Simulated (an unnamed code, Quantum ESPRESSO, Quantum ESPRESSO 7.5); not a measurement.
## Ir(111), 4 layers, one monolayer of F on fcc sites: capacitance across a vacuum gap

Aim: potential against charge for Ir(111), 4 layers, one monolayer of F on fcc sites facing a metal electrode, and the capacitance that follows.

Main program and level: Quantum ESPRESSO 7.5; plane-wave DFT, PBE, GBRV ultrasoft pseudopotentials (geometry by the unnamed code with PAW datasets; geometry under PBE).

**1. Starting point**

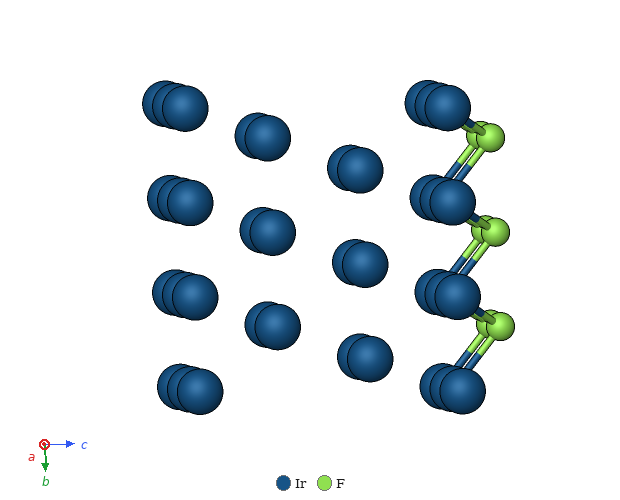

The starting structure, seen from the side, with the c axis across the page (iridium blue, fluorine green). 2×3×1 cells are drawn. Bonds to atoms that aren't drawn are left out. Some periodic images of atoms are drawn too.

The cell holds 5 atoms: 4 Ir and 1 F. Cell: a = 2.715 Å, b = 2.715 Å, c = 24.651 Å, α = 90.0°, β = 90.0°, γ = 60.0°. It derives from Ir. Vacuum lies along c.

As a file:

```cif
data_structure
_symmetry_space_group_name_H-M 'P 1'
_symmetry_Int_Tables_number 1
_cell_length_a 2.7153
_cell_length_b 2.7153
_cell_length_c 24.6511
_cell_angle_alpha 90.000
_cell_angle_beta 90.000
_cell_angle_gamma 60.000
_cell_volume 157.40
loop_
_atom_site_label
_atom_site_type_symbol
_atom_site_fract_x
_atom_site_fract_y
_atom_site_fract_z
_atom_site_occupancy
Ir1 Ir 0.00000 0.00000 0.31642 1
Ir2 Ir 0.33333 0.33333 0.40635 1
Ir3 Ir 0.66667 0.66667 0.49629 1
Ir4 Ir 0.00000 0.00000 0.58622 1
F5 F 0.33333 0.33333 0.63529 1
```

This run has no spin polarisation, although Ir can carry a moment. A spin-polarised state was not tried and may lie lower.

**2. Geometry from the unnamed code**

The geometry comes first, from a plane-wave PAW code, so that the later runs on this slab share one structure.

File input.yaml:

```yaml
crystal:
  lattice:
    - [2.7152900398, 0.0, 0.0]
    - [1.3576450199, 2.3515101531, 0.0]
    - [0.0, 0.0, 24.6510751011]
  atoms:
    - { symbol: Ir, position: [0.0, 0.0, 0.3164162199] }
    - { symbol: Ir, position: [0.3333333333, 0.3333333333, 0.406352461] }
    - { symbol: Ir, position: [0.6666666667, 0.6666666667, 0.4962887021] }
    - { symbol: Ir, position: [0.0, 0.0, 0.5862249432] }
    - { symbol: F, position: [0.3333333333, 0.3333333333, 0.6352882269] }
kpoints:
  mp_grid: { grid: [12, 12, 1] }
hamiltonian:
  xc: pbe
scf:
  occupations: { method: fermi_dirac, width: 0.1 }
  convergence: { dr2_threshold: 1.0e-08 }
efield:
  axis: 3
  dipole_correction: true
  ramp_position: 0.97
  ramp_width: 0.04
relax:
  f_tol: 0.01
  constraints: [{ sites: [0, 1] }]
output:
  write_potential: true
  write_density: true
  volumetric_format: npy
```

Started as:

```sh
> dft run input.yaml --threads 4 --pin off --max-ram 8192MiB --backend cpu --events-out ev --progress --plain --runs-dir out
```

Numbers of over 12 decimals in the logs are rounded to 6 here.

Log:

```text
Engine: dft, aarch64-unknown-linux-gnu
Pseudopotentials: kind: paw
Pseudopotential: Ir, paw, valence charge 17, recommended cutoff 420 eV (normal), Ir.paw
Pseudopotential: F, paw, valence charge 7, recommended cutoff 420 eV (normal), F.paw
Functional definition: PBE
  parameter kappa = 0.804
  parameter beta = 0.066725
  exchange = pbe_x(kappa = kappa, mu = beta*pi^2/3)
  correlation = pbe_c(beta = beta)
Crystal: 5 atoms, lattice volume = 157.398 Å³
Basis set: ecut = 420 eV, 3101 PW (Γ), exchange–correlation on 40×40×360 points (8 copies of the dense FFT grid, shifted against one another)
Bands: 45, of which v1, the nominal top of the filled ones, is band 38 counted from 1 (37 counted from 0)
Symmetry: 6 space group operations
Space group: P3m1 (ITA 156), of the structure as read, at distance tolerance 5.4e-5 Å
k-points: 19 of 144 (time reversal used)
Non-local potential: Ir, projectors of the file, l = 0: 3, l = 1: 2, l = 2: 2, l = 3: 1
Non-local potential: F, projectors of the file, l = 0: 2, l = 1: 2, l = 2: 1
PAW form: soft (Blöchl's): semilocal exchange-correlation on the pseudo side does not see the compensation charge
PAW one-centre angular grid: Ir, 590 points (default); XC on 64 Gauss nodes
PAW one-centre angular grid: F, 110 points (default); XC on 64 Gauss nodes
Initial density: superposition of atomic densities (neutral atoms: chi_scale 0, normalization atom), corrected by the library's trained network
Initial wavefunctions: pseudopotential atomic-orbital guess
Functional: x = pbe(κ = 0.804, μ = 0.219515), c = pbe(β = 0.066725)
SCF iter   1: F=—  HF=-48545.167560 eV  |F-HF|=—  |Δ(HF+E_count)|=         —  Δρ=3.76e-2  dr2=3.94e1  ethr=1.77e-3  p=0.143 e·Å  D=1.64e-1 V/Å  ΔV_dip=-4.05 eV  dr2_dipole=1.72e1  V_vac-E_F(+/−)=1.58/5.63 eV  ⟨swp⟩=7.9  Hψ=3895  notcnv=0  defer=2
efield: sawtooth ramp at fractional position 0.9700 (set: `efield.ramp_position`, or a place that a band, a saddle search or an elastic batch's reference lends), width 0.0400; the density the first Hamiltonian is built on has a dipole p = 0.143 e·Å; the dipole correction subtracts the counter field D = 1.64e-1 V/Å, which shifts the + side's vacuum level by -4.05 eV against the − side's; the planar-averaged density in the ramp window peaks in size at 5.4e-5 e/Å³
preconditioner: auto → LDOS  [metal: Δε(μ)=0.009 eV  Ē_g=8.356 eV  σ=0.100 eV  W_gap=0.02  n_scr=18 (ndim 8)  ℏωp=19.4 eV  f_vac=0.565  D(μ)=5.77/eV (n_scr^D=20)  β→1.0]
SCF iter   2: F=—  HF=-48544.771454 eV  |F-HF|=—  |Δ(HF+E_count)|=   3.96e-1  Δρ=9.45e-3  dr2=1.22e-1  ethr=1.77e-3  p=0.070 e·Å  D=8.04e-2 V/Å  ΔV_dip=-1.98 eV  dr2_dipole=1.25e-2  V_vac-E_F(+/−)=3.47/5.45 eV  ⟨swp⟩=2.8  Hψ=1115  notcnv=0  defer=5
SCF iter   3: F=—  HF=-48544.785156 eV  |F-HF|=—  |Δ(HF+E_count)|=   1.37e-2  Δρ=4.78e-3  dr2=5.84e-2  ethr=1.63e-4  p=0.068 e·Å  D=7.82e-2 V/Å  ΔV_dip=-1.93 eV  dr2_dipole=6.77e-3  V_vac-E_F(+/−)=3.61/5.54 eV  ⟨swp⟩=2.8  Hψ=1712  notcnv=0  defer=5
SCF iter   4: F=—  HF=-48544.772407 eV  |F-HF|=—  |Δ(HF+E_count)|=   1.27e-2  Δρ=1.90e-3  dr2=7.11e-3  ethr=7.79e-5  p=0.063 e·Å  D=7.25e-2 V/Å  ΔV_dip=-1.79 eV  dr2_dipole=5.32e-4  V_vac-E_F(+/−)=3.71/5.50 eV  ⟨swp⟩=3.2  Hψ=1790  notcnv=0  defer=5
SCF iter   5: F=—  HF=-48544.772263 eV  |F-HF|=—  |Δ(HF+E_count)|=   1.44e-4  Δρ=8.73e-4  dr2=2.76e-3  ethr=9.48e-6  p=0.061 e·Å  D=7.07e-2 V/Å  ΔV_dip=-1.74 eV  dr2_dipole=1.32e-5  V_vac-E_F(+/−)=3.76/5.51 eV  ⟨swp⟩=2.4  Hψ=1434  notcnv=0  defer=5
SCF iter   6: F=—  HF=-48544.772038 eV  |F-HF|=—  |Δ(HF+E_count)|=   2.25e-4  Δρ=4.81e-4  dr2=8.03e-4  ethr=3.68e-6  p=0.060 e·Å  D=6.92e-2 V/Å  ΔV_dip=-1.71 eV  dr2_dipole=4.69e-6  V_vac-E_F(+/−)=3.80/5.51 eV  ⟨swp⟩=2.1  Hψ=1291  notcnv=0  defer=5
SCF iter   7: F=—  HF=-48544.771965 eV  |F-HF|=—  |Δ(HF+E_count)|=   7.35e-5  Δρ=2.34e-4  dr2=2.34e-4  ethr=1.07e-6  p=0.059 e·Å  D=6.80e-2 V/Å  ΔV_dip=-1.68 eV  dr2_dipole=1.22e-7  V_vac-E_F(+/−)=3.83/5.51 eV  ⟨swp⟩=2.4  Hψ=1368  notcnv=0  defer=5
SCF iter   8: F=—  HF=-48544.771944 eV  |F-HF|=—  |Δ(HF+E_count)|=   2.10e-5  Δρ=6.39e-5  dr2=9.46e-6  ethr=3.12e-7  p=0.059 e·Å  D=6.77e-2 V/Å  ΔV_dip=-1.67 eV  dr2_dipole=7.47e-7  V_vac-E_F(+/−)=3.84/5.51 eV  ⟨swp⟩=2.8  Hψ=1371  notcnv=0  defer=5
SCF iter   9: F=—  HF=-48544.771971 eV  |F-HF|=—  |Δ(HF+E_count)|=   2.71e-5  Δρ=1.91e-5  dr2=1.19e-6  ethr=1.26e-8  p=0.059 e·Å  D=6.77e-2 V/Å  ΔV_dip=-1.67 eV  dr2_dipole=4.12e-9  V_vac-E_F(+/−)=3.84/5.51 eV  ⟨swp⟩=2.4  Hψ=1658  notcnv=0  defer=5
SCF iter  10: F=—  HF=-48544.771972 eV  |F-HF|=—  |Δ(HF+E_count)|=   9.01e-7  Δρ=6.43e-6  dr2=1.33e-7  ethr=1.59e-9  p=0.059 e·Å  D=6.77e-2 V/Å  ΔV_dip=-1.67 eV  dr2_dipole=1.62e-9  V_vac-E_F(+/−)=3.84/5.51 eV  ⟨swp⟩=2.2  Hψ=1261  notcnv=0  defer=5
SCF iter  11: F=—  HF=-48544.771972 eV  |F-HF|=—  |Δ(HF+E_count)|=   1.04e-8  Δρ=1.44e-6  dr2=1.18e-8  ethr=1.77e-10  p=0.059 e·Å  D=6.77e-2 V/Å  ΔV_dip=-1.67 eV  dr2_dipole=1.16e-9  V_vac-E_F(+/−)=3.84/5.51 eV  ⟨swp⟩=2.1  Hψ=1470  notcnv=0  defer=5
SCF iter  12: F=-48544.771972 eV  HF=-48544.771972 eV  |F-HF|=3.60e-8  |Δ(HF+E_count)|=   9.27e-8  Δρ=6.39e-7  dr2=2.39e-9  ethr=1.33e-11  p=0.059 e·Å  D=6.77e-2 V/Å  ΔV_dip=-1.67 eV  dr2_dipole=2.61e-10  V_vac-E_F(+/−)=3.84/5.51 eV  ⟨swp⟩=10.2  Hψ=6018  notcnv=0
SCF 1 converged in 12 iterations: F = -48544.771972 eV  dr2 = 2.39e-9
  greatest PAW one-centre occupation: 1.000 electrons in one spin orbital (limit 2), on the Ir atom at site 3 (counted from 0), in its partial waves of l = 1
relax step   1: F+E_penalty+E_count = -48544.77197180 eV  Δ(F+E_penalty+E_count) = +0.000e0 eV  max|allowed force component| = 8.379e0 eV/Å  Δτ_max = 0.0000 Å  (12 SCF iters, accepted)
Initial density: handed on by an earlier stage of this run
Initial wavefunctions: those handed on with the density
SCF iter   1: F=—  HF=-48546.639759 eV  |F-HF|=—  |Δ(HF+E_count)|=         —  Δρ=2.26e-2  dr2=8.89e0  ethr=3.10e-3  p=0.059 e·Å  D=6.77e-2 V/Å  ΔV_dip=-1.67 eV  dr2_dipole=4.00e0  V_vac-E_F(+/−)=4.00/5.67 eV  ⟨swp⟩=5.5  Hψ=2677  notcnv=0  defer=4
efield: sawtooth ramp at fractional position 0.9700 (set: `efield.ramp_position`, or a place that a band, a saddle search or an elastic batch's reference lends), width 0.0400; the density the first Hamiltonian is built on has a dipole p = 0.059 e·Å; the dipole correction subtracts the counter field D = 6.77e-2 V/Å, which shifts the + side's vacuum level by -1.67 eV against the − side's; the planar-averaged density in the ramp window peaks in size at 5.8e-6 e/Å³
[...]
SCF iter   8: F=—  HF=-48546.604518 eV  |F-HF|=—  |Δ(HF+E_count)|=   2.40e-5  Δρ=3.35e-5  dr2=3.59e-6  ethr=4.28e-8  p=-0.089 e·Å  D=-1.02e-1 V/Å  ΔV_dip=2.52 eV  dr2_dipole=3.48e-7  V_vac-E_F(+/−)=8.08/5.57 eV  ⟨swp⟩=2.1  Hψ=1290  notcnv=0  defer=4
SCF iter   9: F=—  HF=-48546.604513 eV  |F-HF|=—  |Δ(HF+E_count)|=   5.70e-6  Δρ=8.18e-6  dr2=1.74e-7  ethr=4.79e-9  p=-0.089 e·Å  D=-1.02e-1 V/Å  ΔV_dip=2.52 eV  dr2_dipole=3.13e-8  V_vac-E_F(+/−)=8.08/5.56 eV  ⟨swp⟩=2.4  Hψ=1365  notcnv=0  defer=4
SCF iter  10: F=-48546.604513 eV  HF=-48546.604513 eV  |F-HF|=4.63e-8  |Δ(HF+E_count)|=   3.49e-7  Δρ=1.46e-6  dr2=3.26e-9  ethr=1.33e-11  p=-0.089 e·Å  D=-1.02e-1 V/Å  ΔV_dip=2.52 eV  dr2_dipole=2.60e-10  V_vac-E_F(+/−)=8.08/5.56 eV  ⟨swp⟩=9.8  Hψ=7830  notcnv=0
SCF 3 converged in 10 iterations: F = -48546.604513 eV  dr2 = 3.26e-9
relax step   3: F+E_penalty+E_count = -48546.60451305 eV  Δ(F+E_penalty+E_count) = -2.976e-1 eV  max|allowed force component| = 2.837e-1 eV/Å  Δτ_max = 0.1945 Å  (10 SCF iters, accepted)
[...]
relax step   4: F+E_penalty+E_count = -48546.60064970 eV  Δ(F+E_penalty+E_count) = +3.863e-3 eV  max|allowed force component| = 2.760e-1 eV/Å  Δτ_max = 0.1052 Å  (10 SCF iters, rejected (line search))
SCF iter   1: F=—  HF=-48546.616250 eV  |F-HF|=—  |Δ(HF+E_count)|=         —  Δρ=6.10e-3  dr2=5.25e-2  ethr=6.36e-4  p=-0.087 e·Å  D=-1.01e-1 V/Å  ΔV_dip=2.48 eV  dr2_dipole=6.73e-3  V_vac-E_F(+/−)=8.06/5.58 eV  ⟨swp⟩=5.2  Hψ=2212  notcnv=0  defer=5
efield: sawtooth ramp at fractional position 0.9700 (set: `efield.ramp_position`, or a place that a band, a saddle search or an elastic batch's reference lends), width 0.0400; the density the first Hamiltonian is built on has a dipole p = -0.087 e·Å; the dipole correction subtracts the counter field D = -1.01e-1 V/Å, which shifts the + side's vacuum level by +2.48 eV against the − side's; the planar-averaged density in the ramp window peaks in size at 6.0e-6 e/Å³
preconditioner: auto → LDOS  [metal: Δε(μ)=0.046 eV  Ē_g=7.531 eV  σ=0.100 eV  W_gap=0.11  n_scr=18 (ndim 8)  ℏωp=19.4 eV  f_vac=0.549  D(μ)=4.82/eV (n_scr^D=18)  β→1.0]
SCF iter   2: F=—  HF=-48546.612084 eV  |F-HF|=—  |Δ(HF+E_count)|=   4.17e-3  Δρ=1.36e-3  dr2=1.37e-2  ethr=6.99e-5  p=-0.084 e·Å  D=-9.70e-2 V/Å  ΔV_dip=2.39 eV  dr2_dipole=1.59e-3  V_vac-E_F(+/−)=7.96/5.57 eV  ⟨swp⟩=2.1  Hψ=1410  notcnv=0  defer=5
SCF iter   3: F=—  HF=-48546.612189 eV  |F-HF|=—  |Δ(HF+E_count)|=   1.06e-4  Δρ=1.17e-3  dr2=4.21e-3  ethr=1.83e-5  p=-0.088 e·Å  D=-1.01e-1 V/Å  ΔV_dip=2.50 eV  dr2_dipole=1.00e-4  V_vac-E_F(+/−)=8.06/5.57 eV  ⟨swp⟩=2.0  Hψ=1252  notcnv=0  defer=5
SCF iter   4: F=—  HF=-48546.611486 eV  |F-HF|=—  |Δ(HF+E_count)|=   7.03e-4  Δρ=3.49e-4  dr2=7.95e-4  ethr=5.61e-6  p=-0.087 e·Å  D=-1.00e-1 V/Å  ΔV_dip=2.47 eV  dr2_dipole=4.96e-6  V_vac-E_F(+/−)=8.04/5.57 eV  ⟨swp⟩=2.9  Hψ=1583  notcnv=0  defer=5
SCF iter   5: F=—  HF=-48546.611437 eV  |F-HF|=—  |Δ(HF+E_count)|=   4.92e-5  Δρ=1.55e-4  dr2=8.52e-5  ethr=1.06e-6  p=-0.087 e·Å  D=-1.01e-1 V/Å  ΔV_dip=2.48 eV  dr2_dipole=2.08e-6  V_vac-E_F(+/−)=8.05/5.57 eV  ⟨swp⟩=2.3  Hψ=1279  notcnv=0  defer=5
SCF iter   6: F=—  HF=-48546.611467 eV  |F-HF|=—  |Δ(HF+E_count)|=   3.02e-5  Δρ=8.59e-5  dr2=1.79e-5  ethr=1.14e-7  p=-0.088 e·Å  D=-1.01e-1 V/Å  ΔV_dip=2.48 eV  dr2_dipole=1.42e-7  V_vac-E_F(+/−)=8.05/5.57 eV  ⟨swp⟩=2.0  Hψ=1263  notcnv=0  defer=5
SCF iter   7: F=—  HF=-48546.611475 eV  |F-HF|=—  |Δ(HF+E_count)|=   7.89e-6  Δρ=1.94e-5  dr2=1.46e-6  ethr=2.39e-8  p=-0.088 e·Å  D=-1.01e-1 V/Å  ΔV_dip=2.49 eV  dr2_dipole=1.85e-7  V_vac-E_F(+/−)=8.06/5.57 eV  ⟨swp⟩=3.1  Hψ=1616  notcnv=0  defer=5
SCF iter   8: F=—  HF=-48546.611469 eV  |F-HF|=—  |Δ(HF+E_count)|=   6.16e-6  Δρ=6.27e-6  dr2=1.44e-7  ethr=1.94e-9  p=-0.088 e·Å  D=-1.01e-1 V/Å  ΔV_dip=2.49 eV  dr2_dipole=4.57e-8  V_vac-E_F(+/−)=8.06/5.57 eV  ⟨swp⟩=2.3  Hψ=1357  notcnv=0  defer=5
SCF iter   9: F=—  HF=-48546.611469 eV  |F-HF|=—  |Δ(HF+E_count)|=   3.40e-7  Δρ=1.96e-6  dr2=1.44e-8  ethr=1.92e-10  p=-0.088 e·Å  D=-1.01e-1 V/Å  ΔV_dip=2.49 eV  dr2_dipole=2.93e-9  V_vac-E_F(+/−)=8.06/5.57 eV  ⟨swp⟩=2.2  Hψ=1339  notcnv=0  defer=5
SCF iter  10: F=-48546.611469 eV  HF=-48546.611469 eV  |F-HF|=1.66e-8  |Δ(HF+E_count)|=   5.91e-8  Δρ=6.72e-7  dr2=8.18e-10  ethr=1.33e-11  p=-0.088 e·Å  D=-1.01e-1 V/Å  ΔV_dip=2.49 eV  dr2_dipole=2.46e-10  V_vac-E_F(+/−)=8.06/5.57 eV  ⟨swp⟩=10.4  Hψ=6413  notcnv=0
SCF 5 converged in 10 iterations: F = -48546.611469 eV  dr2 = 8.18e-10
relax step   5: F+E_penalty+E_count = -48546.61146930 eV  Δ(F+E_penalty+E_count) = -6.956e-3 eV  max|allowed force component| = 9.702e-3 eV/Å  Δτ_max = 0.0438 Å  (10 SCF iters, accepted)
NSCF: frozen V_eff on 19 k-points
the band table was solved once a step of the walk had ended and its energy, with any forces and stress, was formed, with the checks that follow a solve (4211 applications of the Hamiltonian). They found nothing against the state; the energy, forces and stress were not computed again (output.eigenvalues in the input reference)
SCF converged after 10 iterations
Free energy (F): -48546.611469 eV
Harris-Foulkes:  -48546.611469 eV  (|F-HF|=1.66e-8)
Internal energy: -48546.453762 eV  (E = F + TS)
E sigma→0 (E₀):  -48546.532616 eV
Entropy (-TS):   -0.157707 eV (-31.541 meV/atom)
Fermi energy:    5.432481 eV
Dipole field:    D = -0.100892 V/Å  (p = -0.087760 e·Å, saw-weighted, corrected)
Work function:   Φ+ = 8.0568 eV   Φ− = 5.5697 eV
Levels:          The Fermi level and band energies are counted from a zero that moves with the ramp; work functions are not
--- Per-component energies (eV) ---
  E_band       = -1732.074676
  E_kinetic    = 2694.015988
  E_local      = -126220.007993  (includes V_loc(G=0)·N_el)
  E_nonlocal   = 365.119518
  E_hartree    = 61862.000313
  E_xc         = -1148.775145
  E_vxc        = -1298.737188  (∫ρ·V_xc dr)
  E_paw        = -37093.500069  (= ΣΔE_a)
  E_vpaw       = -992.733654  (= ΣTr[D̂ρ^β])
  E_aug_tail   = 0.002274  (compensation charges beyond the density's cutoff)
  E_efield     = 0.004427  (sawtooth field / dipole correction)
  E_vefield    = -3.735422  (∫n·V_field dr)
  E_ewald      = 50994.686925
  E_smearing   = -0.157707  (= −TS)
  E_closure    = -0.000000  (closes the sum)
  Σ components = -48546.611469   (vs F -48546.611469, Δ=0.00e0)
--- Forces (eV/Å), atoms counted from 1 ---
  atom   1  Ir     0.00000000    -0.00000000     0.12059026
  atom   2  Ir    -0.00000000    -0.00000000    -0.13404122
  atom   3  Ir     0.00000000    -0.00000000     0.00970186
  atom   4  Ir     0.00000000     0.00000000     0.00316630
  atom   5  F      0.00000000    -0.00000000     0.00060607
  max |Σ_I F_I| component: 2.33e-5 eV/Å
--- Band table (eV; the first three rows and the last of 19) ---
  k-point 0: bands = [... 34 lower, 3.0659, 4.0651, 4.0651, 4.5128, 4.5128, 5.1990, 5.4747, 5.4747, ... 3 higher]
  k-point 1: bands = [... 34 lower, 3.0322, 3.9429, 3.9942, 4.3090, 4.5347, 4.7161, 5.4939, 5.7946, ... 3 higher]
  k-point 2: bands = [... 34 lower, 3.3064, 3.4642, 3.8947, 4.0035, 4.5828, 4.8973, 5.5294, 6.2392, ... 3 higher]
  k-point 18: bands = [... 34 lower, 4.1585, 5.0749, 5.3784, 5.7531, 5.7839, 6.0178, 10.9973, 11.1545, ... 3 higher]
--- Relaxed structure (5 steps of the walk, 4 accepted, 0 SCFs on fresh bases) ---
  F+E_penalty+E_count = -48546.61146930 eV   max|allowed force component| = 9.702e-3 eV/Å
  atoms:
    - { symbol: Ir, position: [-1.4802973661453342e-17, -1.480297366145334e-17, 0.3164162199] }
    - { symbol: Ir, position: [0.333333, 0.333333, 0.406352461] }
    - { symbol: Ir, position: [0.666667, 0.666667, 0.497629] }
    - { symbol: Ir, position: [-1.7334742198889727e-17, -1.4802973661453336e-17, 0.584050] }
    - { symbol: F, position: [0.333333, 0.333333, 0.652703] }
```

Run time: 23 s. Hardware: 4 threads of Arm Neoverse V1, shared host; peak memory 0.49 GiB.

Relaxation path:

```tsv
step	energy less that of the first step (eV)	largest force component (eV/Å)
1	0.0000	8.3789
2	-1.5349	3.0861
3	-1.8325	0.2837
4	-1.8287	0.2760
5	-1.8395	0.0097
```

Relaxation step 4 was tried and not accepted.

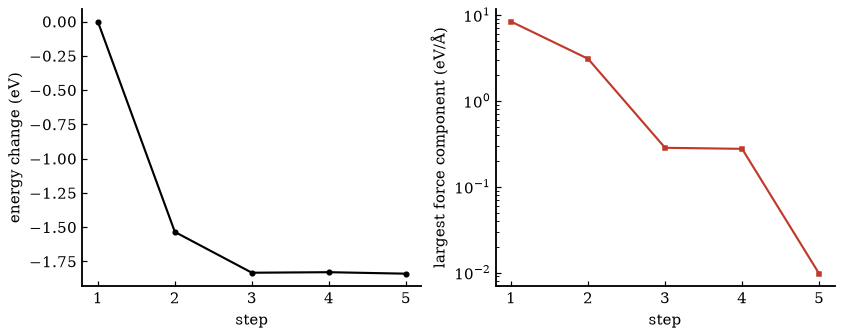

Energy and largest force along the relaxation.

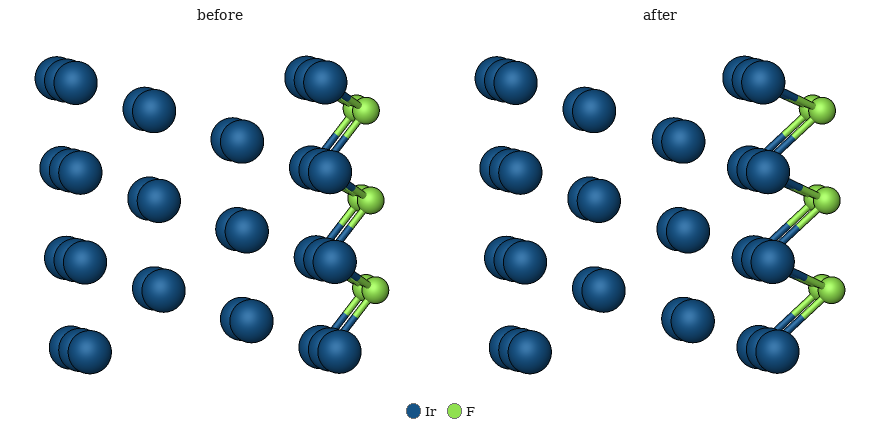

The structure before and after the relaxation, drawn at the same scale. Bonds to atoms that aren't drawn are left out.

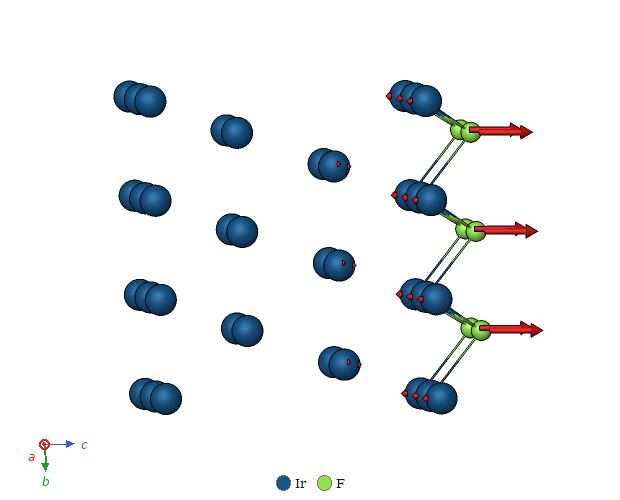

Displacements in the relaxation, exaggerated; the longest in the cell stands for 0.43 Å. Bonds to atoms that aren't drawn are left out. 2×3×1 cells are drawn. Some periodic images of atoms are drawn too.

The atoms that moved most (Å):

```tsv
atom	dx	dy	dz	length
F5	0.000	0.000	0.429	0.429
Ir4	0.000	0.000	-0.054	0.054
Ir3	0.000	0.000	0.033	0.033
```

Final coordinates:

```xyz
5
Lattice="2.7153 0.0000 0.0000 1.3576 2.3515 0.0000 0.0000 0.0000 24.6511" Properties=species:S:1:pos:R:3
Ir    0.0000    0.0000    7.8000
Ir    1.3576    0.7838   10.0170
Ir    2.7153    1.5677   12.2671
Ir    0.0000    0.0000   14.3975
F     1.3576    0.7838   16.0898
```

The relaxation lowers the energy by 368 meV an atom. Held were the atoms numbered 1 and 2; the forces quoted are those on the free ones.

Read from the output:

```
free energy                     : -48546.6115 eV
energy at zero smearing         : -48546.5326 eV
smearing term TS                : 0.1577 eV
Fermi energy                    : 5.432 eV
symmetry operations             : 6
work function of the upper face : 8.057 eV
work function of the lower face : 5.570 eV
dipole along the normal         : -0.08776 e·Å
```

[end of part 1 of 6]

[Logs are printed without paths, hosts, clocks, repeated set-up lines and the standing remarks that a program may print on its own settings, such as how far it seeks lower states.]

[Hosts, paths, dates, database ids (printed as entryN), source tags and the programs' standing remarks are cut or masked in the printed files.]

[Maps of the electrostatic potential energy from the unnamed code leave out the sawtooth potential of an applied field or a dipole correction, so their vacuum need not be flat; planar profiles and work functions include it.]
